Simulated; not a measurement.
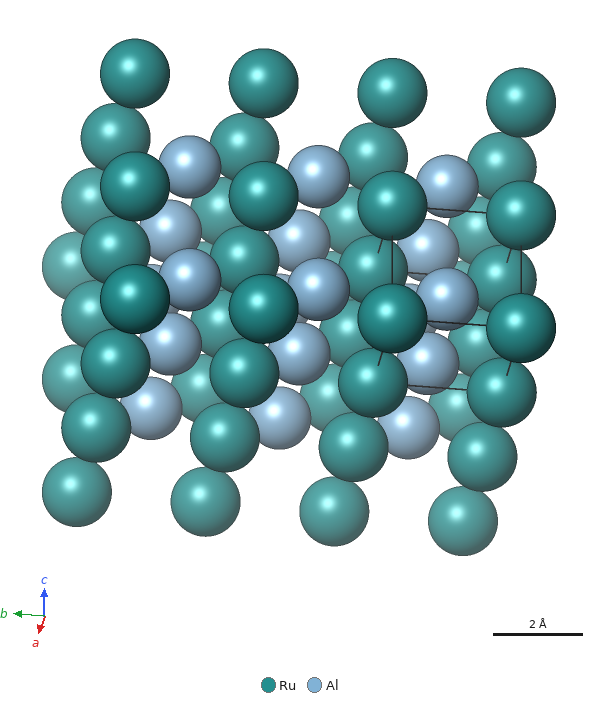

Fig. 1: The structure as given in the input (spheres-only view of the cell of the calculation, repeated 3 × 3 × 2, seen at an oblique angle). An atom can appear more than once, as a periodic image.

**Geometry relaxation of AlRu**

System: AlRu (2 atoms in the cell).
Method: DFT, r2SCAN, PAW with the program's default frozen-core files, scalar-relativistic, no spin polarisation.

The structure was built on a prototype by a generator; it need not be a known phase. It belongs to a series of runs on one base structure; here: bulk cell relaxed.

**What the program printed**
```
Engine: dft, aarch64-unknown-linux-gnu
Pseudopotentials: kind: paw
Pseudopotential: Ru, paw, valence charge 16, recommended cutoff 500 eV (meta_gga), Ru.paw
Pseudopotential: Al, paw, valence charge 3, recommended cutoff 500 eV (meta_gga), Al.paw
Functional definition: r2SCAN
  parameter k0 = 0.174
  parameter k1 = 0.065
  parameter a1 = 4.9479
  exchange = r2scan_x(k0 = k0, k1 = k1, a1 = a1)
  correlation = r2scan_c
Crystal: 2 atoms, lattice volume = 25.109 Å³
Basis set: ecut = 500 eV, 619 PW (Γ), exchange–correlation on 96×96×96 points (64 copies of the dense FFT grid, shifted against one another)
Bands: 14, of which v1, the nominal top of the filled ones, is band 10 counted from 1 (9 counted from 0)
Symmetry: 48 space group operations
Space group: Pm-3m (ITA 221), of the structure as read, at distance tolerance 2.9e-5 Å
k-points: 120 of 3375
Non-local potential: Ru, projectors of the file, l = 0: 3, l = 1: 2, l = 2: 2, l = 3: 1
Non-local potential: Al, projectors of the file, l = 0: 2, l = 1: 2, l = 2: 1
PAW form: soft (Blöchl's): semilocal exchange-correlation on the pseudo side does not see the compensation charge
PAW frozen core: Ru, regenerated for the run's functional (the file was generated under x = pbe(κ = 0.804, μ = 0.2195149727645171), c = pbe(β = 0.06672455060314922))
PAW frozen core: Al, regenerated for the run's functional (the file was generated under x = pbe(κ = 0.804, μ = 0.2195149727645171), c = pbe(β = 0.06672455060314922))
PAW one-centre angular grid: Ru, 590 points (default); XC on 160 Gauss nodes
PAW one-centre angular grid: Al, 302 points (default); XC on 160 Gauss nodes
Initial density: superposition of atomic densities (neutral atoms: chi_scale 0, normalization atom), corrected by the library's trained network
Initial wavefunctions: pseudopotential atomic-orbital guess
Functional: x = r2scan, c = r2scan; τ floored in thin density (d = 2e-4 eV/Å³)
SCF iter   1: F=—  HF=-6432.472268 eV  |F-HF|=—  |Δ(HF+E_count)|=         —  Δρ=6.85e-3  dr2=5.65e-3  dr2_τ=2.64e-2  ethr=1.77e-3  ⟨swp⟩=5.7  Hψ=9479  notcnv=0
preconditioner: auto → none  [metal: Δε(μ)=0.023 eV  Ē_g=9.983 eV  σ=0.050 eV  W_gap=0.11  n_scr=6 (ndim 8)  ℏωp=24.6 eV  f_vac=0.000  D(μ)=1.32/eV (n_scr^D=18)  sad-step TF]
SCF iter   2: F=—  HF=-6432.494654 eV  |F-HF|=—  |Δ(HF+E_count)|=   2.24e-2  Δρ=3.70e-3  dr2=2.29e-3  dr2_τ=7.38e-5  ethr=2.97e-5  ⟨swp⟩=2.0  Hψ=4310  notcnv=0  defer=10
SCF iter   3: F=—  HF=-6432.495250 eV  |F-HF|=—  |Δ(HF+E_count)|=   5.96e-4  Δρ=3.42e-3  dr2=3.97e-3  dr2_τ=3.10e-4  ethr=1.20e-5  ⟨swp⟩=2.0  Hψ=2774  notcnv=0  defer=10
SCF iter   4: F=—  HF=-6432.494352 eV  |F-HF|=—  |Δ(HF+E_count)|=   8.98e-4  Δρ=4.20e-4  dr2=2.18e-5  dr2_τ=6.87e-6  ethr=1.20e-5  ⟨swp⟩=2.4  Hψ=2546  notcnv=0  defer=10
SCF iter   5: F=—  HF=-6432.494351 eV  |F-HF|=—  |Δ(HF+E_count)|=   8.87e-7  Δρ=1.31e-4  dr2=4.88e-6  dr2_τ=3.05e-7  ethr=1.15e-7  ⟨swp⟩=2.8  Hψ=2791  notcnv=0  defer=10
SCF iter   6: F=-6432.494352 eV  HF=-6432.494351 eV  |F-HF|=1.63e-8  |Δ(HF+E_count)|=   7.91e-7  Δρ=1.82e-5  dr2=4.00e-8  dr2_τ=1.30e-8  ethr=5.26e-10  ⟨swp⟩=3.1  Hψ=7196  notcnv=0
SCF 1 converged in 6 iterations: F = -6432.494352 eV  dr2 = 4.00e-8
  greatest PAW one-centre occupation: 0.998 electrons in one spin orbital (limit 2), on the Ru atom at site 0 (counted from 0), in its partial waves of l = 1
relax step   1: F+E_penalty+E_count = -6432.49435150 eV  Δ(F+E_penalty+E_count) = +0.000e0 eV  max|allowed force component| = 4.667e-30 eV/Å  Δτ_max = 0.0000 Å  P = +13.602 GPa  Ω = 25.109 Å³  (6 SCF iters, dr2 threshold 1.00e-7 eV, accepted)
Crystal: 2 atoms, lattice volume = 26.677 Å³
Basis set: ecut = 500 eV, 691 PW (Γ), exchange–correlation on 96×96×96 points (64 copies of the dense FFT grid, shifted against one another)
Initial density: handed on by an earlier stage of this run
Initial wavefunctions: those handed on with the density
iter 1 solved again at ethr=9.81e-5 eV; its pass at ethr=3.10e-3 eV (dr2=1.86e-2 eV) is discarded
SCF iter   1: F=—  HF=-6432.447381 eV  |F-HF|=—  |Δ(HF+E_count)|=         —  Δρ=7.49e-3  dr2=1.86e-2  dr2_τ=8.54e-2  ethr=9.81e-5  ⟨swp⟩=2.0  Hψ=11078  notcnv=0
preconditioner: auto → none  [metal: Δε(μ)=0.012 eV  Ē_g=9.404 eV  σ=0.050 eV  W_gap=0.06  n_scr=6 (ndim 8)  ℏωp=23.8 eV  f_vac=0.000  D(μ)=1.47/eV (n_scr^D=18)]
SCF iter   2: F=—  HF=-6432.554268 eV  |F-HF|=—  |Δ(HF+E_count)|=   1.07e-1  Δρ=8.10e-3  dr2=2.00e-2  dr2_τ=2.78e-3  ethr=9.81e-5  ⟨swp⟩=2.1  Hψ=3368  notcnv=0
SCF iter   3: F=—  HF=-6432.549920 eV  |F-HF|=—  |Δ(HF+E_count)|=   4.35e-3  Δρ=1.75e-3  dr2=3.45e-4  dr2_τ=3.48e-5  ethr=9.81e-5  ⟨swp⟩=2.1  Hψ=2692  notcnv=0
SCF iter   4: F=—  HF=-6432.550024 eV  |F-HF|=—  |Δ(HF+E_count)|=   1.03e-4  Δρ=1.02e-3  dr2=1.99e-4  dr2_τ=1.98e-5  ethr=1.82e-6  ⟨swp⟩=2.0  Hψ=3028  notcnv=0
SCF iter   5: F=—  HF=-6432.549985 eV  |F-HF|=—  |Δ(HF+E_count)|=   3.88e-5  Δρ=3.99e-4  dr2=3.01e-5  dr2_τ=1.55e-6  ethr=1.05e-6  ⟨swp⟩=2.0  Hψ=2706  notcnv=0
SCF iter   6: F=—  HF=-6432.549980 eV  |F-HF|=—  |Δ(HF+E_count)|=   4.80e-6  Δρ=7.48e-5  dr2=9.93e-7  dr2_τ=5.04e-8  ethr=1.58e-7  ⟨swp⟩=2.3  Hψ=2843  notcnv=0
SCF iter   7: F=-6432.549980 eV  HF=-6432.549980 eV  |F-HF|=3.83e-8  |Δ(HF+E_count)|=   1.22e-8  Δρ=2.75e-5  dr2=1.35e-7  dr2_τ=9.00e-9  ethr=1.05e-9  ⟨swp⟩=4.0  Hψ=5565  notcnv=0
SCF 2 converged in 7 iterations: F = -6432.549980 eV  dr2 = 1.35e-7
relax step   2: F+E_penalty+E_count = -6432.54997997 eV  Δ(F+E_penalty+E_count) = -5.563e-2 eV  max|allowed force component| = 3.040e-31 eV/Å  Δτ_max = 0.0000 Å  P = -1.309 GPa  Ω = 26.677 Å³  energy of the carried Pulay correction = -6.955e-4 eV  (7 SCF iters, dr2 threshold 2.00e-7 eV, accepted)
Crystal: 2 atoms, lattice volume = 26.532 Å³
iter 1 solved again at ethr=7.39e-7 eV; its pass at ethr=3.10e-3 eV (dr2=1.40e-4 eV) is discarded
SCF iter   1: F=—  HF=-6432.549940 eV  |F-HF|=—  |Δ(HF+E_count)|=         —  Δρ=6.16e-4  dr2=1.30e-4  dr2_τ=6.70e-4  ethr=7.39e-7  ⟨swp⟩=2.0  Hψ=10439  notcnv=0
preconditioner: auto → none  [metal: Δε(μ)=0.010 eV  Ē_g=9.487 eV  σ=0.050 eV  W_gap=0.05  n_scr=6 (ndim 8)  ℏωp=23.9 eV  f_vac=0.000  D(μ)=1.43/eV (n_scr^D=18)]
SCF iter   2: F=—  HF=-6432.550718 eV  |F-HF|=—  |Δ(HF+E_count)|=   7.78e-4  Δρ=6.35e-4  dr2=1.21e-4  dr2_τ=1.74e-5  ethr=6.85e-7  ⟨swp⟩=2.0  Hψ=2822  notcnv=0
SCF iter   3: F=—  HF=-6432.550692 eV  |F-HF|=—  |Δ(HF+E_count)|=   2.61e-5  Δρ=1.42e-4  dr2=2.27e-6  dr2_τ=2.26e-7  ethr=6.35e-7  ⟨swp⟩=2.2  Hψ=2136  notcnv=0
SCF iter   4: F=—  HF=-6432.550692 eV  |F-HF|=—  |Δ(HF+E_count)|=   6.66e-7  Δρ=7.25e-5  dr2=8.76e-7  dr2_τ=1.03e-7  ethr=1.20e-8  ⟨swp⟩=2.0  Hψ=2802  notcnv=0
SCF iter   5: F=-6432.550692 eV  HF=-6432.550692 eV  |F-HF|=1.93e-8  |Δ(HF+E_count)|=   2.67e-8  Δρ=2.38e-5  dr2=1.02e-7  dr2_τ=6.51e-9  ethr=1.05e-9  ⟨swp⟩=3.0  Hψ=6227  notcnv=0
SCF 3 converged in 5 iterations: F = -6432.550692 eV  dr2 = 1.02e-7
relax step   3: F+E_penalty+E_count = -6432.55069240 eV  Δ(F+E_penalty+E_count) = -7.124e-4 eV  max|allowed force component| = 2.630e-31 eV/Å  Δτ_max = 0.0000 Å  P = -0.116 GPa  Ω = 26.532 Å³  energy of the carried Pulay correction = -6.328e-4 eV  (5 SCF iters, dr2 threshold 2.00e-7 eV, accepted)
Crystal: 2 atoms, lattice volume = 26.518 Å³
iter 1 solved again at ethr=9.26e-9 eV; its pass at ethr=3.10e-3 eV (dr2=1.76e-6 eV) is discarded
SCF iter   1: F=—  HF=-6432.550697 eV  |F-HF|=—  |Δ(HF+E_count)|=         —  Δρ=7.67e-5  dr2=1.66e-6  dr2_τ=6.11e-6  ethr=9.26e-9  ⟨swp⟩=2.0  Hψ=10231  notcnv=0
preconditioner: auto → none  [metal: Δε(μ)=0.013 eV  Ē_g=9.489 eV  σ=0.050 eV  W_gap=0.06  n_scr=6 (ndim 8)  ℏωp=23.9 eV  f_vac=0.000  D(μ)=1.43/eV (n_scr^D=18)]
SCF iter   2: F=—  HF=-6432.550704 eV  |F-HF|=—  |Δ(HF+E_count)|=   6.59e-6  Δρ=6.53e-5  dr2=1.46e-6  dr2_τ=2.03e-7  ethr=8.74e-9  ⟨swp⟩=2.0  Hψ=2813  notcnv=0
SCF iter   3: F=-6432.550704 eV  HF=-6432.550704 eV  |F-HF|=5.32e-9  |Δ(HF+E_count)|=   3.17e-7  Δρ=1.08e-5  dr2=1.33e-8  dr2_τ=1.63e-9  ethr=1.78e-10  ⟨swp⟩=3.7  Hψ=6698  notcnv=0
SCF 4 converged in 3 iterations: F = -6432.550704 eV  dr2 = 1.33e-8
relax step   4: F+E_penalty+E_count = -6432.55070358 eV  Δ(F+E_penalty+E_count) = -1.118e-5 eV  max|allowed force component| = 6.327e-30 eV/Å  Δτ_max = 0.0000 Å  P = +0.001 GPa  Ω = 26.518 Å³  energy of the carried Pulay correction = -6.267e-4 eV  (3 SCF iters, dr2 threshold 3.38e-8 eV, accepted)
Initial wavefunctions: pseudopotential atomic-orbital guess (no wavefunctions were taken with the density)
iter 1 solved again at ethr=1.04e-8 eV; its pass at ethr=3.10e-3 eV (dr2=1.98e-6 eV) is discarded
SCF iter   1: F=—  HF=-6432.551215 eV  |F-HF|=—  |Δ(HF+E_count)|=         —  Δρ=5.26e-4  dr2=2.63e-6  dr2_τ=9.64e-6  ethr=1.04e-8  ⟨swp⟩=3.1  Hψ=13867  notcnv=0
SCF iter   2: F=—  HF=-6432.551351 eV  |F-HF|=—  |Δ(HF+E_count)|=   1.36e-4  Δρ=2.67e-4  dr2=1.60e-6  dr2_τ=4.89e-6  ethr=1.04e-8  ⟨swp⟩=3.0  Hψ=2887  notcnv=0
SCF iter   3: F=—  HF=-6432.551383 eV  |F-HF|=—  |Δ(HF+E_count)|=   3.20e-5  Δρ=1.45e-4  dr2=5.44e-7  dr2_τ=1.42e-6  ethr=8.41e-9  ⟨swp⟩=2.0  Hψ=2336  notcnv=0
SCF iter   4: F=—  HF=-6432.551396 eV  |F-HF|=—  |Δ(HF+E_count)|=   1.32e-5  Δρ=9.37e-6  dr2=4.67e-9  dr2_τ=3.30e-9  ethr=2.86e-9  ⟨swp⟩=2.1  Hψ=2401  notcnv=0
SCF iter   5: F=—  HF=-6432.551396 eV  |F-HF|=—  |Δ(HF+E_count)|=   4.34e-8  Δρ=2.23e-6  dr2=9.29e-10  dr2_τ=3.29e-10  ethr=2.46e-11  ⟨swp⟩=2.0  Hψ=2827  notcnv=0
SCF iter   6: F=—  HF=-6432.551396 eV  |F-HF|=—  |Δ(HF+E_count)|=  3.47e-10  Δρ=7.80e-7  dr2=1.46e-10  dr2_τ=1.76e-11  ethr=4.89e-12  ⟨swp⟩=2.0  Hψ=2597  notcnv=0
SCF iter   7: F=-6432.551396 eV  HF=-6432.551396 eV  |F-HF|=1.82e-12  |Δ(HF+E_count)|=  2.27e-11  Δρ=7.35e-8  dr2=9.91e-13  dr2_τ=1.98e-13  ethr=1.00e-12  ⟨swp⟩=4.0  Hψ=7732  notcnv=0
SCF 5 converged in 7 iterations: F = -6432.551396 eV  dr2 = 9.91e-13
relax step   5: F+E_penalty+E_count = -6432.55139637 eV  Δ(F+E_penalty+E_count) = -6.928e-4 eV  max|allowed force component| = 1.068e-31 eV/Å  Δτ_max = 0.0000 Å  P = +0.015 GPa  Ω = 26.518 Å³  stress off target by 1.49e-2 GPa  SCF on the basis re-selected at this cell (its energy is not comparable with the rows above)  (7 SCF iters)
```

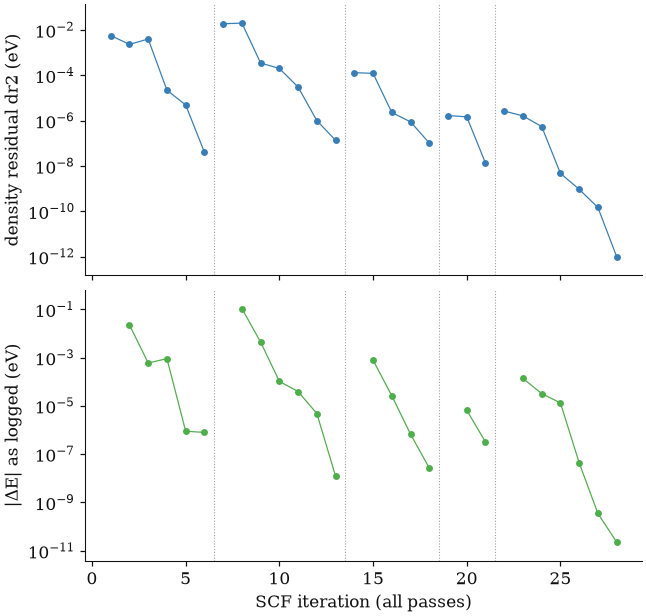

Fig. 2: Convergence of the self-consistent field: density residual dr2 and size of the energy change against the SCF iteration. The dotted lines part the SCF passes of the relaxation: geometry steps, rejected trials and re-solves on a re-selected basis. The 5 passes take 3 to 7 iterations each, 28 in all.

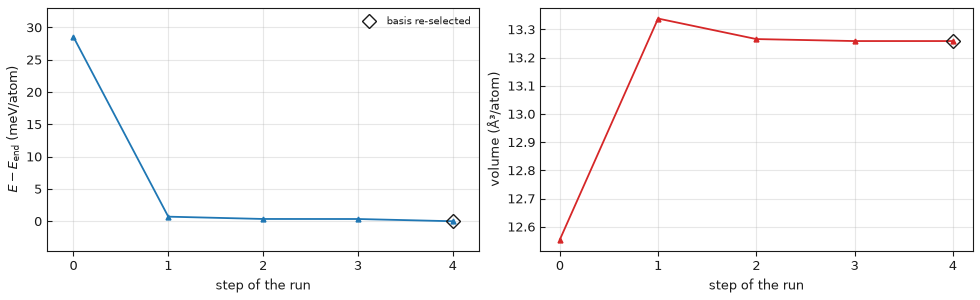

Fig. 3: Progress of the relaxation, step by step (the first geometry is step 0 here and step 1 in the log).

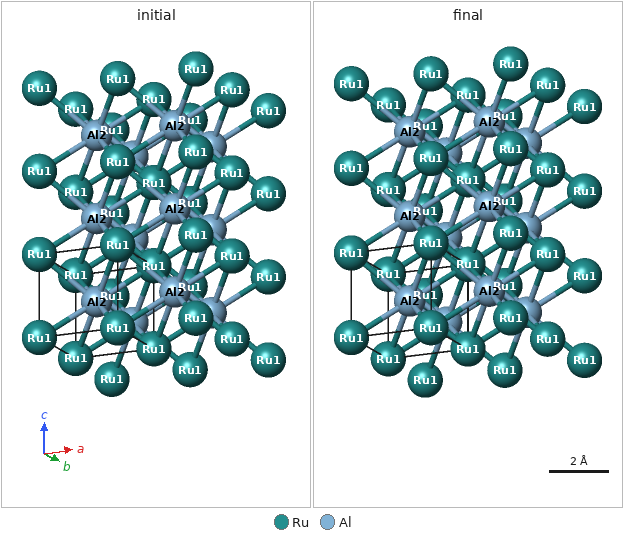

Fig. 4: Before (left) and after (right) the relaxation, at one scale (ball-and-stick view of the cell of the calculation, repeated 2 × 2 × 3, seen at an oblique angle). The atoms keep their places relative to the cell (all moves are under 0.005 Å). Cell: a = b = c 2.928 → 2.982 Å (+1.8 %). Volume +5.6 %. Among the contacts that change: Ru1–Al2 2.536 → 2.583 Å. The space group stays Pm-3m (No. 221). Over 3 geometry steps the energy falls by 28.2 meV per atom. All forces vanish by symmetry, so only the cell relaxes. Pressure: 13.60 GPa at the start and 0.01 GPa at the end. A last SCF at the same geometry on a re-selected plane-wave basis shifts the energy by −0.3 meV per atom. (Atoms are counted from 1 in the order of the input.)

```
basis re-selected at this cell: Δ(F+E_penalty+E_count) = -6.928e-4 eV, ΔP = +0.014 GPa vs the last step (what re-selecting the basis moved, of the pressure what is left beyond the Pulay correction that the steps carried, after the strain that the cell walked since its last selection, with what the two solves' SCF thresholds leave and, on support functions, any second-order correction that the steps lacked; it is no measure of the basis error at this ecutwfc). This SCF's stress stands 1.49e-2 GPa from its target on what of the cell is left free (relax.cell.stress_tol is 5.00e-2 GPa) and its largest allowed force component is 1.07e-31 eV/Å (relax.f_tol is 5.00e-3 eV/Å): within both
SCF converged after 7 iterations
Free energy (F): -6432.551396 eV
Harris-Foulkes:  -6432.551396 eV  (|F-HF|=1.82e-12)
Internal energy: -6432.539702 eV  (E = F + TS)
E sigma→0 (E₀):  -6432.545549 eV
Entropy (-TS):   -0.011694 eV (-5.847 meV/atom)
Fermi energy:    16.146330 eV
--- Per-component energies (eV) ---
  E_band       = -133.162174
  E_kinetic    = 543.665492
  E_local      = -1788.252938  (includes V_loc(G=0)·N_el)
  E_nonlocal   = 353.918785
  E_hartree    = 636.030931
  E_xc         = -223.056236
  E_vxc        = -301.643003  (∫ρ·V_xc dr)
  E_paw        = -3953.245445  (= ΣΔE_a)
  E_vpaw       = -233.541303  (= ΣTr[D̂ρ^β])
  E_aug_tail   = 0.000091  (compensation charges beyond the density's cutoff)
  E_vtau       = 20.628883  (kinetic-family band-sum trace: ∫τ·v_τ [+ j·A + Jᵃ·Aᵃ] dr)
  E_ewald      = -2001.229318
  E_core_change = -0.371064  (= ΣΔE_core)
  E_smearing   = -0.011694  (= −TS)
  E_closure    = -0.000000  (closes the sum)
  Σ components = -6432.551396   (vs F -6432.551396, Δ=0.00e0)
--- Forces (eV/Å), atoms counted from 1 ---
  atom   1  Ru    -0.00000000    -0.00000000    -0.00000000
  atom   2  Al     0.00000000     0.00000000    -0.00000000
  max |Σ_I F_I| component: 1.23e-31 eV/Å
--- Stress (GPa, compression-positive) ---
        0.014931       0.000000      -0.000000
       -0.000000       0.014931      -0.000000
       -0.000000      -0.000000       0.014931
  P = ⅓ Tr σ = 0.0149 GPa (0.149 kbar)
--- Relaxed structure (4 steps of the walk, 4 accepted, 1 SCFs on fresh bases) ---
  F+E_penalty+E_count = -6432.55139637 eV   max|allowed force component| = 1.068e-31 eV/Å   (the final SCF, on the basis selected at the relaxed cell)
  cell:  # Å, volume = 26.5176 Å³
    - [2.982024474840035, -3.2098832406453924e-35, 0.0]
    - [-1.6049416203226964e-34, 2.982024474840035, -6.419766481290786e-35]
    - [0.0, -6.419766481290786e-35, 2.982024474840035]
  atoms:
    - { symbol: Ru, position: [7.015553222432922e-34, 1.3154162292061817e-34, -1.3154162292061802e-34] }
    - { symbol: Al, position: [0.5, 0.5, 0.5] }
```

**Trajectory as extended XYZ (Å, eV, eV/Å), 5 frames, from step=1 to step=5**
```
2
Lattice="2.9282 0.0000 0.0000 0.0000 2.9282 0.0000 0.0000 0.0000 2.9282" Properties=species:S:1:pos:R:3:forces:R:3 step=1 energy=-6432.49435 pressure_GPa=13.60
Ru    0.0000    0.0000    0.0000    0.0000   0.0000   0.0000
Al    1.4641    1.4641    1.4641    0.0000   0.0000   0.0000
2
Lattice="2.9880 0.0000 0.0000 0.0000 2.9880 0.0000 0.0000 0.0000 2.9880" Properties=species:S:1:pos:R:3:forces:R:3 step=2 energy=-6432.54998 pressure_GPa=-1.31
Ru    0.0000    0.0000    0.0000    0.0000   0.0000   0.0000
Al    1.4940    1.4940    1.4940    0.0000   0.0000   0.0000
2
Lattice="2.9826 0.0000 0.0000 0.0000 2.9826 0.0000 0.0000 0.0000 2.9826" Properties=species:S:1:pos:R:3:forces:R:3 step=3 energy=-6432.55069 pressure_GPa=-0.12
Ru    0.0000    0.0000    0.0000    0.0000   0.0000   0.0000
Al    1.4913    1.4913    1.4913    0.0000   0.0000   0.0000
2
Lattice="2.9820 0.0000 0.0000 0.0000 2.9820 0.0000 0.0000 0.0000 2.9820" Properties=species:S:1:pos:R:3:forces:R:3 step=4 energy=-6432.55070 pressure_GPa=0.00
Ru    0.0000    0.0000    0.0000    0.0000   0.0000   0.0000
Al    1.4910    1.4910    1.4910    0.0000   0.0000   0.0000
2
Lattice="2.9820 0.0000 0.0000 0.0000 2.9820 0.0000 0.0000 0.0000 2.9820" Properties=species:S:1:pos:R:3:forces:R:3 step=5 energy=-6432.55140 pressure_GPa=0.01
Ru    0.0000    0.0000    0.0000    0.0000   0.0000   0.0000
Al    1.4910    1.4910    1.4910    0.0000   0.0000   0.0000
```

This output came from the following input.

**The input**
```yaml
crystal:
  lattice:
    - [2.9282441582, 0.0, 0.0]
    - [0.0, 2.9282441582, 0.0]
    - [0.0, 0.0, 2.9282441582]
  atoms:
    - { symbol: Ru, position: [0.0, 0.0, 0.0] }
    - { symbol: Al, position: [0.5, 0.5, 0.5] }
kpoints:
  mp_grid: { grid: [15, 15, 15] }
scf:
  occupations: { method: fermi_dirac, width: 0.05 }
hamiltonian:
  xc: r2scan
  pseudopotentials: { kind: paw }
output:
  forces: true
  stress: true
relax:
  f_tol: 0.005
  max_steps: 40
  cell: {}
```

Run as:
```bash
dft run input.yaml --threads 2 --pin off --max-ram 4096MiB --backend cpu --events-out ev --progress --plain --runs-dir out
```

**Summary**

```csv
quantity,value
outcome,converged
space group (tolerance 0.01 Å),Pm-3m (221)
electrons treated,19
free energy,−6432.5514 eV
Fermi energy,16.146 eV
pressure,0.01 GPa
final volume,26.52 Å³
largest force (length of the vector) at the end,under 0.001 eV/Å
final cell,"a = 2.982 Å, b = 2.982 Å, c = 2.982 Å, α = 90.00°, β = 90.00°, γ = 90.00°"
hardware,"2 threads of Arm Neoverse V1, 24 GiB of memory available, shared host"
wall time,14 s (CPU time 26 s)
peak memory,0.41 GiB
```
